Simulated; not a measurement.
# RbSbO3: what a guessed cell relaxes into

Aim: relax a trial structure of RbSbO3 and see where it ends.

Method: DFT PBE, scalar-relativistic, plane waves, PAW.

## (1) The system as given

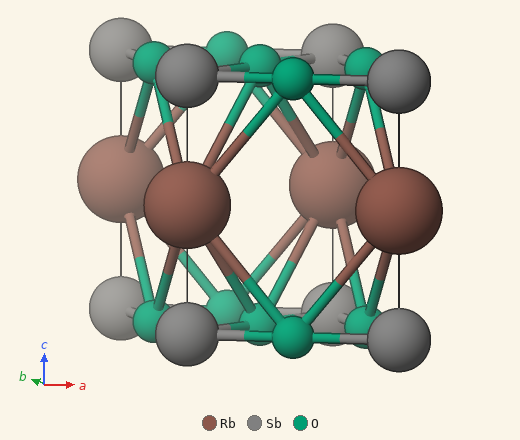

The starting structure, seen slightly off an axis (rubidium brown, antimony grey, oxygen teal). Atoms on the faces are drawn again on the opposite ones.

Coordinates:

```
CELL_PARAMETERS angstrom
3.90449 0.00000 0.00000
-1.95225 3.38139 0.00000
0.00000 0.00000 4.69573
ATOMIC_POSITIONS crystal
Rb 0.00000 0.00000 0.50000
Sb 0.00000 0.00000 0.00000
O 0.50000 0.00000 0.00000
O 0.00000 0.50000 0.00000
O 0.50000 0.50000 0.00000
```

Recipe of the guess: random cell by space group and Wyckoff sites (P6/mmm, No. 191). The dimensions are guesses.

## (2) A first look at the guess

The input, input.yaml:

```yaml
crystal:
  lattice:
    - [3.90449181, 0.0, 0.0]
    - [-1.9522459, 3.38138909, 0.0]
    - [0.0, 0.0, 4.69573212]
  atoms:
    - { symbol: Rb, position: [0.0, 0.0, 0.5] }
    - { symbol: Sb, position: [0.0, 0.0, 0.0] }
    - { symbol: O, position: [0.5, 0.0, 0.0] }
    - { symbol: O, position: [0.0, 0.5, 0.0] }
    - { symbol: O, position: [0.5, 0.5, 0.0] }
basis:
  ecutwfc: 420
kpoints:
  mp_grid: { grid: [6, 6, 4] }
hamiltonian:
  xc: pbe
scf:
  occupations: { method: gaussian, width: 0.1 }
  lower_state_search: "off"
output:
  forces: true
  stress: true
  eigenvalues: true
```

Command:

```bash
$ dft run input.yaml --threads 1 --pin off --max-ram 2560MiB --backend cpu --events-out ev --progress --plain --runs-dir out
```

Standard output, cut to the lines that bear on the results:

```text
Warning: RAYON_NUM_THREADS=1 ignored (pool sized by the plan → 1); use --threads N
[...]
Pseudopotentials: kind: paw
Pseudopotential: Rb, paw, valence charge 9, recommended cutoff 420 eV (normal), Rb.paw
Pseudopotential: Sb, paw, valence charge 15, recommended cutoff 420 eV (normal), Sb.paw
Pseudopotential: O, paw, valence charge 6, recommended cutoff 420 eV (normal), O.paw
Functional definition: PBE
[...]
Crystal: 5 atoms, lattice volume = 61.996 Å³
Basis set: ecut = 420 eV, 1215 PW (Γ), exchange–correlation on 54×54×64 points (8 copies of the dense FFT grid, shifted against one another)
Bands: 26, of which v1, the nominal top of the filled ones, is band 21 counted from 1 (20 counted from 0)
Symmetry: 24 space group operations
[...]
SCF converged after 7 iterations
Free energy (F): -11436.467163 eV
[...]
E sigma→0 (E₀):  -11436.456357 eV
Entropy (-TS):   -0.021613 eV (-4.323 meV/atom)
Fermi energy:    14.036240 eV
[...]
--- Forces (eV/Å), atoms counted from 1 ---
  atom   1  Rb     0.00000000     0.00000000     0.00000000
  atom   2  Sb     0.00000000     0.00000000     0.00000000
  atom   3  O     -0.00000000     0.00000000     0.00000000
  atom   4  O     -0.00000000     0.00000000     0.00000000
  atom   5  O      0.00000000     0.00000000     0.00000000
[...]
--- Stress (GPa, compression-positive) ---
       97.774690       0.000000      -0.000000
        0.000000      97.774690       0.000000
       -0.000000       0.000000      94.955582
  P = ⅓ Tr σ = 96.8350 GPa (968.350 kbar)
--- Band table (eV; the first three rows and the last of 21) ---
[... band rows left out ...]
[...]
```

It took 1.8 s on 1 thread of AMD EPYC 7R32 (Zen 2), shared host; peak memory 0.36 GiB.

From the probe: pressure 96.8 GPa, largest force 0.00 eV/Å, gap on this mesh none (metal). A guess like this is first relaxed loosely on the coarse mesh.

## (3) Rough relaxation on the coarse mesh

input.yaml, as its differences from that of step 2:

```diff
@@ -24 +24,6 @@
   eigenvalues: true
+relax:
+  adjacent_minimum: "off"
+  f_tol: 0.04
+  max_steps: 70
+  cell: { stress_tol: 0.4 }
```

Command:

```bash
$ dft run input.yaml --threads 1 --pin off --max-ram 2560MiB --backend cpu --events-out ev --progress --plain --runs-dir out
```

Standard output:

```text
Warning: RAYON_NUM_THREADS=1 ignored (pool sized by the plan → 1); use --threads N
Engine: dft, x86_64-unknown-linux-gnu
[... 5 set-up lines as earlier in the session ...]
  parameter kappa = 0.804
  parameter beta = 0.06672455060314922
  exchange = pbe_x(kappa = kappa, mu = beta*pi^2/3)
  correlation = pbe_c(beta = beta)
Crystal: 5 atoms, lattice volume = 61.996 Å³
Basis set: ecut = 420 eV, 1215 PW (Γ), exchange–correlation on 54×54×64 points (8 copies of the dense FFT grid, shifted against one another)
Bands: 26, of which v1, the nominal top of the filled ones, is band 21 counted from 1 (20 counted from 0)
[... 1 set-up line as earlier in the session ...]
Space group: P6/mmm (ITA 191), of the structure as read, at distance tolerance 4.0e-5 Å
k-points: 21 of 144
Non-local potential: Rb, projectors of the file, l = 0: 3, l = 1: 2, l = 2: 2
Non-local potential: Sb, projectors of the file, l = 0: 2, l = 1: 2, l = 2: 2, l = 3: 2
Non-local potential: O, projectors of the file, l = 0: 2, l = 1: 2, l = 2: 1
PAW form: soft (Blöchl's): semilocal exchange-correlation on the pseudo side does not see the compensation charge
PAW one-centre angular grid: Rb, 110 points (default); XC on 64 Gauss nodes
PAW one-centre angular grid: Sb, 590 points (default); XC on 64 Gauss nodes
PAW one-centre angular grid: O, 110 points (default); XC on 64 Gauss nodes
Initial density: superposition of atomic densities (neutral atoms: chi_scale 0, normalization atom), corrected by the library's trained network
Initial wavefunctions: pseudopotential atomic-orbital guess
Functional: x = pbe(κ = 0.804, μ = 0.2195149727645171), c = pbe(β = 0.06672455060314922)
SCF iter   1: F=—  HF=-11436.541315 eV  |F-HF|=—  |Δ(HF+E_count)|=         —  Δρ=1.99e-2  dr2=2.76e-1  ethr=1.77e-3  ⟨swp⟩=6.3  Hψ=2736  notcnv=0
preconditioner: auto → LDOS  [metal: Δε(μ)=0.040 eV  Ē_g=12.970 eV  σ=0.100 eV  W_gap=0.22  n_scr=20 (ndim 8)  ℏωp=25.8 eV  f_vac=0.054  D(μ)=3.84/eV (n_scr^D=40)  β→1.0]
SCF iter   2: F=—  HF=-11436.476890 eV  |F-HF|=—  |Δ(HF+E_count)|=   6.44e-2  Δρ=1.17e-2  dr2=9.62e-2  ethr=6.56e-4  ⟨swp⟩=3.1  Hψ=1118  notcnv=0  defer=10
SCF iter   3: F=—  HF=-11436.467272 eV  |F-HF|=—  |Δ(HF+E_count)|=   9.62e-3  Δρ=2.66e-3  dr2=3.70e-3  ethr=2.29e-4  ⟨swp⟩=2.0  Hψ=745  notcnv=0  defer=10
SCF iter   4: F=—  HF=-11436.467297 eV  |F-HF|=—  |Δ(HF+E_count)|=   2.40e-5  Δρ=8.33e-4  dr2=3.16e-4  ethr=8.82e-6  ⟨swp⟩=2.4  Hψ=960  notcnv=0  defer=10
SCF iter   5: F=—  HF=-11436.467255 eV  |F-HF|=—  |Δ(HF+E_count)|=   4.17e-5  Δρ=1.88e-4  dr2=2.14e-5  ethr=7.52e-7  ⟨swp⟩=2.1  Hψ=906  notcnv=0  defer=10
SCF iter   6: F=—  HF=-11436.467163 eV  |F-HF|=—  |Δ(HF+E_count)|=   9.14e-5  Δρ=2.66e-5  dr2=2.84e-7  ethr=5.08e-8  ⟨swp⟩=2.4  Hψ=833  notcnv=0  defer=9
SCF iter   7: F=-11436.467163 eV  HF=-11436.467163 eV  |F-HF|=1.20e-8  |Δ(HF+E_count)|=   2.92e-8  Δρ=8.33e-6  dr2=1.51e-8  ethr=2.38e-10  ⟨swp⟩=8.6  Hψ=2701  notcnv=0
SCF 1 converged in 7 iterations: F = -11436.467163 eV  dr2 = 1.51e-8
relax step   1: F+E_penalty+E_count = -11436.46716345 eV  Δ(F+E_penalty+E_count) = +0.000e0 eV  max|allowed force component| = 8.415e-30 eV/Å  Δτ_max = 0.0000 Å  P = +96.835 GPa  Ω = 61.996 Å³  (7 SCF iters, dr2 threshold 1.00e-7 eV, accepted)
Crystal: 5 atoms, lattice volume = 69.930 Å³
Basis set: ecut = 420 eV, 1385 PW (Γ), exchange–correlation on 54×54×64 points (8 copies of the dense FFT grid, shifted against one another)
Initial density: handed on by an earlier stage of this run
Initial wavefunctions: those handed on with the density
iter 1 solved again at ethr=3.16e-4 eV; its pass at ethr=3.10e-3 eV (dr2=1.33e-1 eV) is discarded
SCF iter   1: F=—  HF=-11440.271228 eV  |F-HF|=—  |Δ(HF+E_count)|=         —  Δρ=1.88e-2  dr2=1.35e-1  ethr=3.16e-4  ⟨swp⟩=1.1  Hψ=3338  notcnv=0
preconditioner: auto → LDOS  [metal: Δε(μ)=0.064 eV  Ē_g=17.957 eV  σ=0.100 eV  W_gap=0.34  n_scr=20 (ndim 8)  ℏωp=28.8 eV  f_vac=0.137  D(μ)=2.97/eV (n_scr^D=22)  β→1.0]
SCF iter   2: F=—  HF=-11440.247028 eV  |F-HF|=—  |Δ(HF+E_count)|=   2.42e-2  Δρ=6.06e-3  dr2=9.63e-3  ethr=3.16e-4  ⟨swp⟩=2.0  Hψ=1072  notcnv=0
SCF iter   3: F=—  HF=-11440.247605 eV  |F-HF|=—  |Δ(HF+E_count)|=   5.77e-4  Δρ=1.85e-3  dr2=1.47e-3  ethr=2.29e-5  ⟨swp⟩=2.0  Hψ=1088  notcnv=0
SCF iter   4: F=—  HF=-11440.247352 eV  |F-HF|=—  |Δ(HF+E_count)|=   2.52e-4  Δρ=7.89e-4  dr2=2.90e-4  ethr=3.51e-6  ⟨swp⟩=2.7  Hψ=969  notcnv=0
SCF iter   5: F=—  HF=-11440.247406 eV  |F-HF|=—  |Δ(HF+E_count)|=   5.38e-5  Δρ=1.35e-4  dr2=6.99e-6  ethr=6.92e-7  ⟨swp⟩=2.0  Hψ=710  notcnv=0
SCF iter   6: F=-11440.247406 eV  HF=-11440.247406 eV  |F-HF|=8.18e-8  |Δ(HF+E_count)|=   1.53e-7  Δρ=1.98e-5  dr2=2.00e-7  ethr=1.19e-9  ⟨swp⟩=4.8  Hψ=2754  notcnv=0
the search or the solves at the SCF's close seem to have found levels that the self-consistency loop had missed (the run counts 4). By its estimate they hold under 1e-12 electrons; where the run keeps them, the occupations were computed again with them
SCF 2 converged in 6 iterations: F = -11440.247406 eV  dr2 = 2.00e-7
relax step   2: F+E_penalty+E_count = -11440.24740591 eV  Δ(F+E_penalty+E_count) = -3.780e0 eV  max|allowed force component| = 3.282e-29 eV/Å  Δτ_max = 0.0000 Å  P = +59.670 GPa  Ω = 69.930 Å³  energy of the carried Pulay correction = -2.705e-2 eV  (6 SCF iters, dr2 threshold 5.00e-7 eV, accepted)
Crystal: 5 atoms, lattice volume = 79.085 Å³
Basis set: ecut = 420 eV, 1535 PW (Γ), exchange–correlation on 54×54×64 points (8 copies of the dense FFT grid, shifted against one another)
iter 1 solved again at ethr=2.05e-4 eV; its pass at ethr=3.10e-3 eV (dr2=8.63e-2 eV) is discarded
SCF iter   1: F=—  HF=-11442.795222 eV  |F-HF|=—  |Δ(HF+E_count)|=         —  Δρ=1.29e-2  dr2=8.60e-2  ethr=2.05e-4  ⟨swp⟩=1.4  Hψ=3324  notcnv=0
preconditioner: auto → LDOS  [insulator: Δε(μ)=0.136 eV  Ē_g=17.393 eV  σ=0.100 eV  W_gap=0.65  n_scr=22 (ndim 8)  ℏωp=27.1 eV  f_vac=0.180  D(μ)=2.20/eV (n_scr^D=20)  ε∞_Penn≈3.4  β→1.0]
SCF iter   2: F=—  HF=-11442.774318 eV  |F-HF|=—  |Δ(HF+E_count)|=   2.09e-2  Δρ=6.79e-3  dr2=1.85e-2  ethr=2.05e-4  ⟨swp⟩=2.0  Hψ=1092  notcnv=0
SCF iter   3: F=—  HF=-11442.770658 eV  |F-HF|=—  |Δ(HF+E_count)|=   3.66e-3  Δρ=1.18e-3  dr2=7.05e-4  ethr=4.39e-5  ⟨swp⟩=2.0  Hψ=1067  notcnv=0
SCF iter   4: F=—  HF=-11442.770698 eV  |F-HF|=—  |Δ(HF+E_count)|=   3.98e-5  Δρ=2.11e-4  dr2=2.07e-5  ethr=1.68e-6  ⟨swp⟩=2.0  Hψ=969  notcnv=0
SCF iter   5: F=—  HF=-11442.771327 eV  |F-HF|=—  |Δ(HF+E_count)|=   6.29e-4  Δρ=5.46e-5  dr2=1.72e-6  ethr=4.94e-8  ⟨swp⟩=2.0  Hψ=988  notcnv=0
SCF iter   6: F=-11442.771327 eV  HF=-11442.771327 eV  |F-HF|=1.36e-8  |Δ(HF+E_count)|=   3.47e-7  Δρ=1.04e-5  dr2=2.60e-8  ethr=1.19e-9  ⟨swp⟩=7.0  Hψ=2625  notcnv=0
SCF 3 converged in 6 iterations: F = -11442.771327 eV  dr2 = 2.60e-8
relax step   3: F+E_penalty+E_count = -11442.77132691 eV  Δ(F+E_penalty+E_count) = -2.524e0 eV  max|allowed force component| = 2.230e-29 eV/Å  Δτ_max = 0.0000 Å  P = +31.130 GPa  Ω = 79.085 Å³  energy of the carried Pulay correction = -5.441e-2 eV  (6 SCF iters, dr2 threshold 5.00e-7 eV, accepted)
[... from here on, the SCF cycles and remarks between the steps are left out ...]
relax step   4: F+E_penalty+E_count = -11443.92807447 eV  Δ(F+E_penalty+E_count) = -1.157e0 eV  max|allowed force component| = 4.335e-30 eV/Å  Δτ_max = 0.0000 Å  P = +12.667 GPa  Ω = 87.738 Å³  energy of the carried Pulay correction = -7.761e-2 eV  (6 SCF iters, dr2 threshold 5.00e-7 eV, accepted)
relax step   5: F+E_penalty+E_count = -11444.24151010 eV  Δ(F+E_penalty+E_count) = -3.134e-1 eV  max|allowed force component| = 5.312e-30 eV/Å  Δτ_max = 0.0000 Å  P = +1.060 GPa  Ω = 95.081 Å³  energy of the carried Pulay correction = -9.588e-2 eV  (6 SCF iters, dr2 threshold 5.00e-7 eV, accepted)
relax step   6: F+E_penalty+E_count = -11444.24447299 eV  Δ(F+E_penalty+E_count) = -2.963e-3 eV  max|allowed force component| = 7.152e-30 eV/Å  Δτ_max = 0.0000 Å  P = -0.046 GPa  Ω = 95.909 Å³  energy of the carried Pulay correction = -9.799e-2 eV  (4 SCF iters, dr2 threshold 5.00e-7 eV, accepted)
relax step   7: F+E_penalty+E_count = -11445.23034850 eV  Δ(F+E_penalty+E_count) = -9.859e-1 eV  max|allowed force component| = 6.413e-30 eV/Å  Δτ_max = 0.0000 Å  P = +10.533 GPa  Ω = 95.909 Å³  stress off target by 1.46e1 GPa  SCF on the basis re-selected at this cell (its energy is not comparable with the rows above)  (7 SCF iters)
relax step   8: F+E_penalty+E_count = -11445.61837469 eV  Δ(F+E_penalty+E_count) = -3.880e-1 eV  max|allowed force component| = 8.467e-30 eV/Å  Δτ_max = 0.0000 Å  P = +5.459 GPa  Ω = 103.274 Å³  energy of the carried Pulay correction = -2.496e-2 eV  (5 SCF iters, dr2 threshold 5.00e-7 eV, accepted)
relax step   9: F+E_penalty+E_count = -11445.77638888 eV  Δ(F+E_penalty+E_count) = -1.580e-1 eV  max|allowed force component| = 2.745e-29 eV/Å  Δτ_max = 0.0000 Å  P = +1.710 GPa  Ω = 110.288 Å³  energy of the carried Pulay correction = -6.167e-2 eV  (5 SCF iters, dr2 threshold 5.00e-7 eV, accepted)
relax step  10: F+E_penalty+E_count = -11445.79030912 eV  Δ(F+E_penalty+E_count) = -1.392e-2 eV  max|allowed force component| = 2.932e-30 eV/Å  Δτ_max = 0.0000 Å  P = -0.174 GPa  Ω = 114.377 Å³  energy of the carried Pulay correction = -8.330e-2 eV  (5 SCF iters, dr2 threshold 5.00e-7 eV, accepted)
relax step  11: F+E_penalty+E_count = -11445.79215803 eV  Δ(F+E_penalty+E_count) = -1.849e-3 eV  max|allowed force component| = 1.828e-30 eV/Å  Δτ_max = 0.0000 Å  P = +0.025 GPa  Ω = 114.195 Å³  energy of the carried Pulay correction = -8.252e-2 eV  (4 SCF iters, dr2 threshold 4.87e-7 eV, accepted)
relax step  12: F+E_penalty+E_count = -11445.92536558 eV  Δ(F+E_penalty+E_count) = -1.332e-1 eV  max|allowed force component| = 3.526e-30 eV/Å  Δτ_max = 0.0000 Å  P = +1.062 GPa  Ω = 114.195 Å³  stress off target by 2.09e0 GPa  SCF on the basis re-selected at this cell (its energy is not comparable with the rows above)  (6 SCF iters)
relax step  13: F+E_penalty+E_count = -11445.93828174 eV  Δ(F+E_penalty+E_count) = -1.292e-2 eV  max|allowed force component| = 7.152e-30 eV/Å  Δτ_max = 0.0000 Å  P = +0.314 GPa  Ω = 117.076 Å³  energy of the carried Pulay correction = -7.074e-3 eV  (5 SCF iters, dr2 threshold 5.00e-7 eV, accepted)
relax step  14: F+E_penalty+E_count = -11445.93658756 eV  Δ(F+E_penalty+E_count) = +1.694e-3 eV  max|allowed force component| = 5.246e-30 eV/Å  Δτ_max = 0.0000 Å  P = +0.009 GPa  Ω = 118.225 Å³  energy of the carried Pulay correction = -1.024e-2 eV  (4 SCF iters, dr2 threshold 5.00e-7 eV, accepted)
iter 1 solved again at ethr=2.53e-7 eV; its pass at ethr=3.10e-3 eV (dr2=1.06e-4 eV) is discarded
SCF iter   1: F=—  HF=-11445.947051 eV  |F-HF|=—  |Δ(HF+E_count)|=         —  Δρ=3.09e-4  dr2=1.70e-5  ethr=2.53e-7  ⟨swp⟩=3.5  Hψ=4405  notcnv=0
preconditioner: auto → LDOS  [metal: Δε(μ)=0.109 eV  Ē_g=10.009 eV  σ=0.100 eV  W_gap=0.49  n_scr=22 (ndim 8)  ℏωp=18.7 eV  f_vac=0.270  D(μ)=2.11/eV (n_scr^D=8)  β→1.0]
SCF iter   2: F=—  HF=-11445.948277 eV  |F-HF|=—  |Δ(HF+E_count)|=   1.23e-3  Δρ=1.07e-4  dr2=9.73e-6  ethr=4.04e-8  ⟨swp⟩=2.0  Hψ=864  notcnv=0
SCF iter   3: F=—  HF=-11445.948267 eV  |F-HF|=—  |Δ(HF+E_count)|=   1.01e-5  Δρ=1.60e-5  dr2=1.39e-7  ethr=2.32e-8  ⟨swp⟩=2.1  Hψ=819  notcnv=0
SCF iter   4: F=—  HF=-11445.948269 eV  |F-HF|=—  |Δ(HF+E_count)|=   2.55e-6  Δρ=2.18e-6  dr2=4.19e-9  ethr=3.32e-10  ⟨swp⟩=2.0  Hψ=863  notcnv=0
SCF iter   5: F=-11445.948269 eV  HF=-11445.948269 eV  |F-HF|=1.42e-10  |Δ(HF+E_count)|=   1.25e-8  Δρ=6.75e-7  dr2=4.74e-10  ethr=7.62e-12  ⟨swp⟩=6.0  Hψ=2292  notcnv=0
SCF 15 converged in 5 iterations: F = -11445.948269 eV  dr2 = 4.74e-10
relax step  15: F+E_penalty+E_count = -11445.94826926 eV  Δ(F+E_penalty+E_count) = -1.168e-2 eV  max|allowed force component| = 8.967e-30 eV/Å  Δτ_max = 0.0000 Å  P = +0.052 GPa  Ω = 118.225 Å³  stress off target by 1.33e-1 GPa  SCF on the basis re-selected at this cell (its energy is not comparable with the rows above)  (5 SCF iters)
basis re-selected at this cell: Δ(F+E_penalty+E_count) = -1.168e-2 eV, ΔP = +0.043 GPa vs the last step (what re-selecting the basis moved, of the pressure what is left beyond the Pulay correction that the steps carried, after the strain that the cell walked since its last selection, with what the two solves' SCF thresholds leave and, on support functions, any second-order correction that the steps lacked; it is no measure of the basis error at this ecutwfc). This SCF's stress stands 1.33e-1 GPa from its target on what of the cell is left free (relax.cell.stress_tol is 4.00e-1 GPa) and its largest allowed force component is 8.97e-30 eV/Å (relax.f_tol is 4.00e-2 eV/Å): within both
SCF converged after 5 iterations
Free energy (F): -11445.948269 eV
Harris-Foulkes:  -11445.948269 eV  (|F-HF|=1.42e-10)
Internal energy: -11445.937709 eV  (E = F + TS)
E sigma→0 (E₀):  -11445.942989 eV
Entropy (-TS):   -0.010560 eV (-2.112 meV/atom)
Fermi energy:    5.312954 eV
--- Per-component energies (eV) ---
  E_band       = -368.446314
  E_kinetic    = 911.512727
  E_local      = -4849.039077  (includes V_loc(G=0)·N_el)
  E_nonlocal   = 680.628307
  E_hartree    = 2015.944486
  E_xc         = -487.036658
  E_vxc        = -510.951673  (∫ρ·V_xc dr)
  E_paw        = -7662.991526  (= ΣΔE_a)
  E_vpaw       = -632.492203  (= ΣTr[D̂ρ^β])
  E_aug_tail   = 0.006823  (compensation charges beyond the density's cutoff)
  E_ewald      = -2054.962791
  E_smearing   = -0.010560  (= −TS)
  E_closure    = 0.000000  (closes the sum)
  Σ components = -11445.948269   (vs F -11445.948269, Δ=0.00e0)
--- Forces (eV/Å), atoms counted from 1 ---
  atom   1  Rb    -0.00000000     0.00000000     0.00000000
  atom   2  Sb     0.00000000     0.00000000     0.00000000
  atom   3  O      0.00000000     0.00000000     0.00000000
  atom   4  O     -0.00000000     0.00000000     0.00000000
  atom   5  O     -0.00000000     0.00000000     0.00000000
  max |Σ_I F_I| component: 1.83e-29 eV/Å
--- Stress (GPa, compression-positive) ---
        0.010715       0.000000       0.000000
       -0.000000       0.010715      -0.000000
        0.000000      -0.000000       0.133305
  P = ⅓ Tr σ = 0.0516 GPa (0.516 kbar)
--- Band table (eV; the first three rows and the last of 21) ---
  k-point 0: bands = ["-23.8822", "-23.8153", "-23.8153", "-23.7786", "-23.7786", "-23.6031", "-13.6822", "-10.9141", "-10.9141", "-7.7574", "-7.6887", "-7.6887", "-1.4100", "-0.9180", "-0.9180", "0.0251", "0.9325", "3.8670", "3.8670", "4.5168", "5.4497", "6.0257", "6.0257", "6.7995", "9.6438", "9.6438"]
  k-point 1: bands = ["-23.8714", "-23.8153", "-23.8153", "-23.7786", "-23.7786", "-23.6144", "-13.6859", "-10.9141", "-10.9141", "-7.7501", "-7.6877", "-7.6877", "-1.2548", "-0.9246", "-0.9246", "0.0253", "0.7535", "3.8591", "3.8591", "4.5163", "5.6318", "6.0251", "6.0251", "6.2942", "9.7015", "9.7015"]
  k-point 2: bands = ["-23.8597", "-23.8153", "-23.8153", "-23.7786", "-23.7786", "-23.6268", "-13.6895", "-10.9141", "-10.9141", "-7.7428", "-7.6867", "-7.6867", "-1.0648", "-0.9314", "-0.9314", "0.0256", "0.5419", "3.8512", "3.8512", "4.5163", "5.6065", "6.0241", "6.0241", "6.1467", "9.7609", "9.7609"]
  k-point 20: bands = ["-23.8516", "-23.8162", "-23.8162", "-23.7701", "-23.7701", "-23.6168", "-12.4125", "-12.4125", "-11.3178", "-7.7997", "-7.7997", "-7.7636", "-3.7761", "1.5373", "1.5373", "2.6017", "2.6017", "2.6865", "3.2234", "3.2234", "5.1629", "5.2979", "5.4063", "8.4252", "8.4252", "8.5010"]
--- Relaxed structure (12 steps of the walk, 12 accepted, 3 SCFs on fresh bases) ---
  F+E_penalty+E_count = -11445.94826926 eV   max|allowed force component| = 8.967e-30 eV/Å   (the final SCF, on the basis selected at the relaxed cell)
  cell:  # Å, volume = 118.2252 Å³
    - [4.599524598405117, -3.400617679453756e-9, 2.2799846430844196e-33]
    - [-2.2997622962575375, 3.9833051492505582, -7.012090708659373e-34]
    - [2.4373516803835213e-33, 0.0, 6.452877600707282]
  atoms:
    - { symbol: Rb, position: [1.2346970755690198e-35, -7.570503755810461e-35, 0.49999999999999994] }
    - { symbol: Sb, position: [1.5241600303650306e-35, 1.6404735818443423e-35, -1.0295115178936058e-84] }
    - { symbol: O, position: [0.5, -7.99223013576978e-77, -4.276423536147513e-50] }
    - { symbol: O, position: [-2.7755575615628914e-17, 0.5, 3.207317652110635e-50] }
    - { symbol: O, position: [0.5, 0.5000000000000001, -2.1382117680737565e-50] }
```

Wall time 36 s (1 thread of AMD EPYC 7R32 (Zen 2), shared host); peak memory 0.42 GiB.

Step by step:

```csv
step,E - E(step 1) (eV/cell),largest force component (eV/Å),pressure (GPa),volume (Å³)
1,0.0000,0.0000,96.83,62.00
2,-3.7802,0.0000,59.67,69.93
3,-6.3042,0.0000,31.13,79.09
4,-7.4609,0.0000,12.67,87.74
5,-7.7743,0.0000,1.06,95.08
6,-7.7773,0.0000,-0.05,95.91
7,-8.7632,0.0000,10.53,95.91
8,-9.1512,0.0000,5.46,103.27
9,-9.3092,0.0000,1.71,110.29
10,-9.3231,0.0000,-0.17,114.38
11,-9.3250,0.0000,0.02,114.19
12,-9.4582,0.0000,1.06,114.19
13,-9.4711,0.0000,0.31,117.08
14,-9.4694,0.0000,0.01,118.23
15,-9.4811,0.0000,0.05,118.23
```

Step 1 is the start. Steps 7, 12, 15 each repeat the geometry before them on a plane-wave basis chosen anew, so the energy can jump there without any move. The walk judges its steps with a correction for the finite basis (Pulay term) that this column leaves out, so accepted steps can climb here and lower ones be refused.

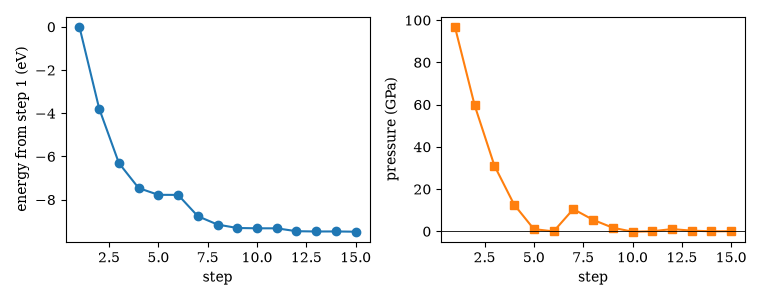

Energy and pressure along the relaxation.

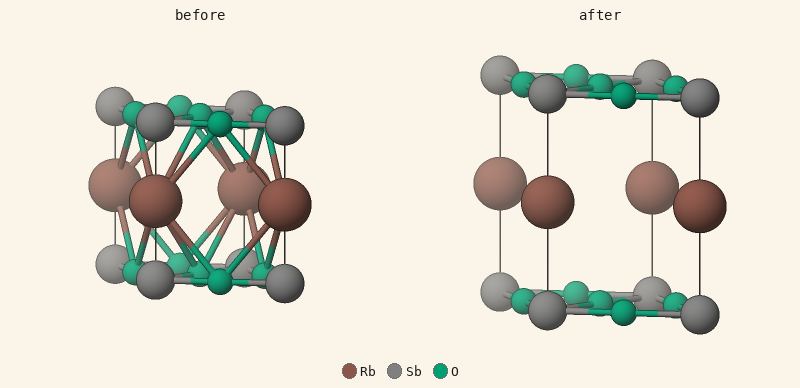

Before and after, at one scale.

|  | before | after | change |
| --- | --- | --- | --- |
| a (Å) | 3.904 | 4.600 | +17.8 % |
| b (Å) | 3.904 | 4.600 | +17.8 % |
| c (Å) | 4.696 | 6.453 | +37.4 % |
| volume (Å³/atom) | 12.40 | 23.65 | +90.7 % |
| shortest distance (Å) | 1.952 | 2.300 | +17.8 % |
| space group (0.01 Å) | P6/mmm | P6/mmm | same |

Forces and stress were held to the start's 24 operations: a distortion of lower symmetry was not tested.

(Part 1 of 2 ends here.)
